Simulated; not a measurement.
## Ligand exchange: C4H9F + H2O → C4H10O + HF

Gas-phase species: C4H9F (1-fluorobutane) `CCCCF`, singlet; H2O (water) `O`, singlet; C4H10O (1-butanol) `CCCCO`, singlet; HF (hydrogen fluoride), singlet. The partners trade F for OH: C–F and H–OH bonds give way to C–OH and H–F.

Shapes, held fixed at every level: PBE0-D4/def2-TZVP. Flexible molecules stand in one conformer, not always the lowest. Programs: an electronic-structure code. The zero-point and thermal change to 298 K, harmonic and unscaled (PBE0-D4/def2-TZVP), is +0.2 kJ/mol.

```tsv
level	kind	ΔH(298 K) (kJ/mol)	less CCSD(T)/CBS estimate	core time (sum over the molecules)
PBE-D4/def2-TZVPP	GGA	+10.4	+3.1	26 s
B3LYP-D4/def2-TZVPP	global hybrid	+13.2	+5.9	49 s
BHLYP-D4/def2-TZVPP	global hybrid	+13.4	+6.1	29 s
wB97M-V/def2-TZVPP	range-separated hybrid	+12.2	+4.9	2 min
wB97X-V/def2-TZVPP	range-separated hybrid	+12.7	+5.4	76 s
MP2/def2-TZVPP	perturbation theory	+3.7	-3.6	–
CCSD(T)/CBS estimate	coupled cluster or CI	+7.3	0.0	–
```

The highest level, CCSD(T)/CBS estimate, gives ΔH(298 K) = +7.3 kJ/mol; the levels span +3.7 to +13.4. The column of differences is taken from that level and isn't an error. No measured value is set beside it here. The CBS estimate extrapolates MP2 from def2-TZVPP and def2-QZVPP and adds CCSD(T) − MP2 in the triple-zeta set, cores frozen. Core time is wall time times threads, on shared x86 and Arm servers, and rough.

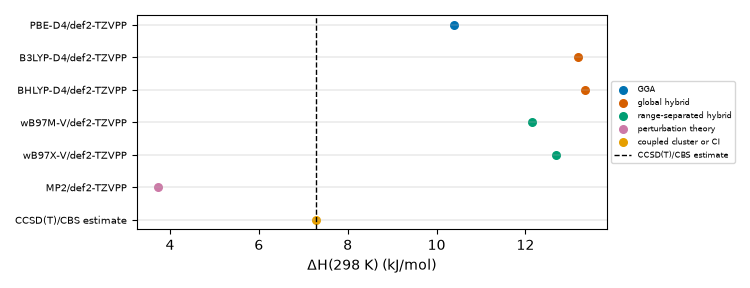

The values of the table, level by level.

Timing: 32 timed runs behind this (inputs of 2 to 15 atoms) took 0.2 s to 16 min of wall time each (median 2.3 s), on 2 to 4 threads of Arm Neoverse V1 (where recorded). Some hosts were shared with other jobs. The program was a development build.
